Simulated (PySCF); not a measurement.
**Geometry relaxation, with input and output: CHF3Si (charge +1)**

CHF3Si, charge +1, multiplicity 2, computed with PBE0-D3(BJ)/def2-SVP geometry optimisation, gas phase (PySCF 2.14.0).

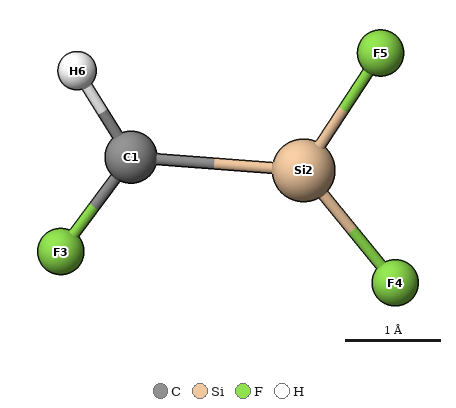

*The starting structure (ball-and-stick view, seen at a tilt; atoms are numbered from 1 in the order of the input).*

Bond lengths as drawn: C–F 1.30 Å, C–H 1.10 Å, C–Si 1.83 Å and F–Si 1.55 Å.

Input file
```
{"job": {"xc": "PBE0", "basis": "def2-SVP", "d3": "d3bj", "grid": 1, "kind": "geom"}, "charge": 1, "multiplicity": 2}
C      0.202304    -0.308041    -0.777964
Si    -1.023464     0.402760     0.377871
F      0.122643    -0.135485    -2.061180
F     -2.286326     1.266230     0.129586
F     -0.852652     0.150825     1.899283
H      1.064142    -0.910823    -0.466342
```

The first line tells a small driver script what to run in PySCF; the rest is the geometry in Å.

Command:
```bash
OMP_NUM_THREADS=1 python <driver script> task.json out
```

The program's output
```
step   0  E = -626.62486787  max force = 0.014428
step   1  E = -626.62839211  max force = 0.005152
step   2  E = -626.62844780  max force = 0.001222
step   3  E = -626.62846369  max force = 0.002008
step   4  E = -626.62849129  max force = 0.000656
step   5  E = -626.62850715  max force = 0.000692
step   6  E = -626.62851143  max force = 0.000911
step   7  E = -626.62851533  max force = 0.000485
step   8  E = -626.62851956  max force = 0.000132
optimisation converged
```

Trajectory as extended XYZ (Å, eV, eV/Å), 9 frames, from step=0 to step=8
```
6
Properties=species:S:1:pos:R:3:forces:R:3 step=0 energy=-17051.33117
C     0.2023   -0.3080   -0.7780   -0.3573   0.3191  -0.7419
Si   -1.0235    0.4028    0.3779    0.5660  -0.3502  -0.2942
F     0.1226   -0.1355   -2.0612   -0.2769   0.0962   0.7371
F    -2.2863    1.2662    0.1296   -0.3263   0.2834  -0.6276
F    -0.8527    0.1508    1.8993    0.3840  -0.3006   0.4960
H     1.0641   -0.9108   -0.4663    0.0105  -0.0479   0.4307
6
Properties=species:S:1:pos:R:3:forces:R:3 step=1 energy=-17051.42707
C     0.1822   -0.2964   -0.7686   -0.1069   0.0722   0.1440
Si   -0.9921    0.3787    0.4314    0.1201  -0.0538  -0.2649
F     0.0054   -0.0660   -2.0196   -0.0181  -0.0052   0.0463
F    -2.2169    1.2363   -0.0150   -0.0152  -0.0052   0.0420
F    -0.8061    0.1168    1.9579    0.0088  -0.0013   0.0015
H     1.0541   -0.9039   -0.4847    0.0113  -0.0067   0.0311
6
Properties=species:S:1:pos:R:3:forces:R:3 step=2 energy=-17051.42858
C     0.1871   -0.2976   -0.7610   -0.0587   0.0385   0.0144
Si   -0.9938    0.3826    0.4138   -0.0283   0.0103   0.0419
F     0.0091   -0.0733   -2.0124    0.0537  -0.0364  -0.0628
F    -2.2267    1.2383   -0.0129    0.0166  -0.0156  -0.0244
F    -0.8057    0.1193    1.9399    0.0111  -0.0011   0.0267
H     1.0568   -0.9039   -0.4661    0.0056   0.0043   0.0042
6
Properties=species:S:1:pos:R:3:forces:R:3 step=3 energy=-17051.42902
C     0.1832   -0.2940   -0.7602    0.1032  -0.0630  -0.0973
Si   -0.9990    0.3861    0.4082   -0.0947   0.0543   0.0465
F     0.0348   -0.0929   -2.0197   -0.0353   0.0139   0.0428
F    -2.2346    1.2393   -0.0145    0.0068  -0.0082  -0.0269
F    -0.8071    0.1234    1.9344    0.0180  -0.0023  -0.0003
H     1.0494   -0.8965   -0.4469    0.0019   0.0053   0.0353
6
Properties=species:S:1:pos:R:3:forces:R:3 step=4 energy=-17051.42977
C     0.1869   -0.2971   -0.7566    0.0337  -0.0204  -0.0274
Si   -1.0014    0.3870    0.4072   -0.0293   0.0184   0.0120
F     0.0352   -0.0959   -2.0156   -0.0071  -0.0038   0.0252
F    -2.2338    1.2376   -0.0294   -0.0038  -0.0054  -0.0117
F    -0.8139    0.1308    1.9352    0.0056   0.0050  -0.0091
H     1.0536   -0.8970   -0.4396    0.0009   0.0062   0.0110
6
Properties=species:S:1:pos:R:3:forces:R:3 step=5 energy=-17051.43020
C     0.1949   -0.3024   -0.7460   -0.0290   0.0154   0.0356
Si   -1.0095    0.3920    0.3981    0.0332  -0.0186  -0.0056
F     0.0511   -0.1147   -2.0074    0.0141  -0.0132  -0.0068
F    -2.2395    1.2336   -0.0617   -0.0128  -0.0018   0.0009
F    -0.8310    0.1513    1.9298   -0.0090   0.0135  -0.0138
H     1.0607   -0.8943   -0.4115    0.0035   0.0048  -0.0102
6
Properties=species:S:1:pos:R:3:forces:R:3 step=6 energy=-17051.43032
C     0.2019   -0.3068   -0.7349   -0.0373   0.0201   0.0432
Si   -1.0176    0.3971    0.3873    0.0468  -0.0272  -0.0081
F     0.0715   -0.1368   -2.0001    0.0131  -0.0097  -0.0189
F    -2.2474    1.2276   -0.0920   -0.0133  -0.0003   0.0070
F    -0.8483    0.1736    1.9226   -0.0137   0.0141  -0.0082
H     1.0666   -0.8893   -0.3817    0.0043   0.0029  -0.0151
6
Properties=species:S:1:pos:R:3:forces:R:3 step=7 energy=-17051.43042
C     0.2037   -0.3076   -0.7318   -0.0159   0.0090   0.0187
Si   -1.0194    0.3982    0.3842    0.0249  -0.0151  -0.0041
F     0.0781   -0.1440   -1.9984    0.0033  -0.0036  -0.0108
F    -2.2512    1.2236   -0.0993   -0.0076  -0.0020   0.0044
F    -0.8534    0.1817    1.9207   -0.0076   0.0090  -0.0008
H     1.0689   -0.8865   -0.3741    0.0029   0.0026  -0.0074
6
Properties=species:S:1:pos:R:3:forces:R:3 step=8 energy=-17051.43054
C     0.2044   -0.3072   -0.7309    0.0063  -0.0023  -0.0068
Si   -1.0193    0.3977    0.3836   -0.0030   0.0005   0.0007
F     0.0793   -0.1467   -1.9982   -0.0051   0.0009   0.0005
F    -2.2541    1.2183   -0.1008   -0.0011  -0.0042   0.0010
F    -0.8550    0.1869    1.9209    0.0012   0.0025   0.0035
H     1.0714   -0.8834   -0.3734    0.0018   0.0026   0.0011
```

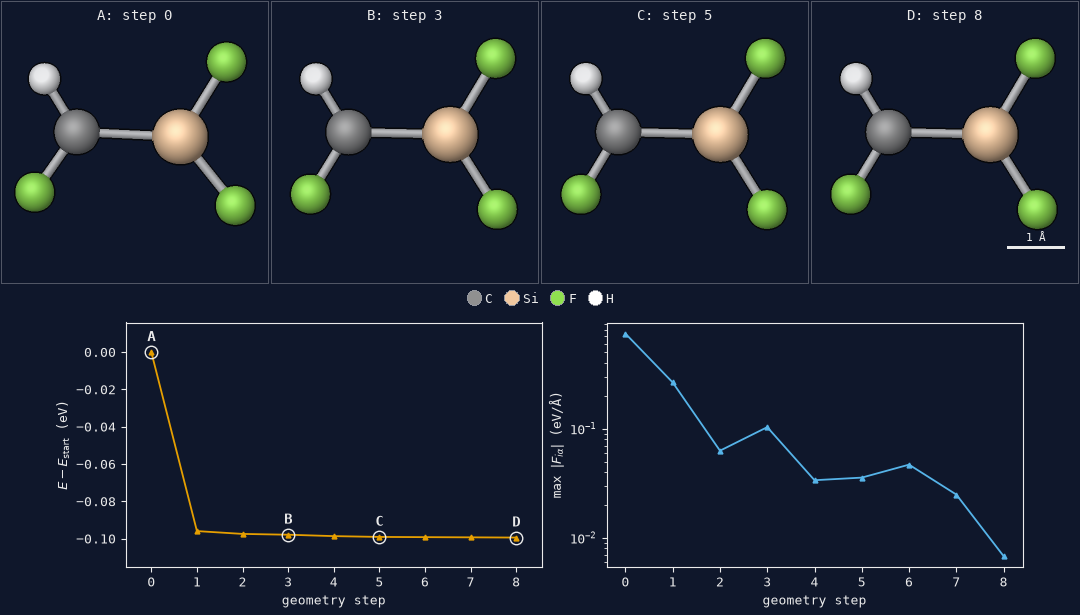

*Frames of the relaxation (ball-and-stick view, seen on its broad side) above the curves, on which the letters mark them (steps are counted from 0).*

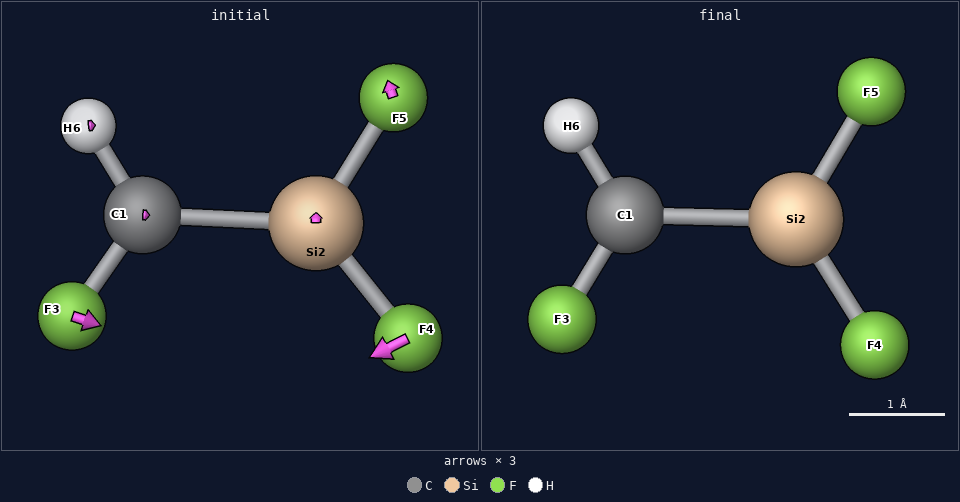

*Before (left) and after (right) the relaxation, at one scale (ball-and-stick view, seen on its broad side). The pink arrows give the displacements, magnified 3 times.*

The atom that moves furthest after the best rigid fit is F4 (0.16 Å). By element the largest moves are F 0.16 Å, Si 0.04 Å, H 0.03 Å, C 0.03 Å. Among the contacts that change: C1–Si2 1.829 → 1.799 Å, C1–F3 1.297 → 1.283 Å, Si2–F4 1.550 → 1.560 Å. Among the angles that change: C1–Si2–F4 131.4° → 123.5°, F4–Si2–F5 109.7° → 117.4°, F3–C1–H6 113.7° → 117.6°. The energy falls by 0.099 eV in 8 geometry steps. The largest force component goes from 0.74 to 0.0068 eV/Å. (Atoms are counted from 1 in the order of the input.)

Results in brief

```json
{"quantity": "outcome", "value": "converged"}
{"quantity": "total energy", "value": "−626.628520 hartree"}
{"quantity": "⟨S²⟩", "value": "0.753"}
{"quantity": "point group", "value": "Cs"}
{"quantity": "hardware", "value": "1 CPU thread, shared host"}
{"quantity": "wall time", "value": "36 s"}
{"quantity": "peak memory", "value": "0.49 GiB"}
```

Hardware: one thread of Arm Neoverse N1. The machine was shared with other jobs.
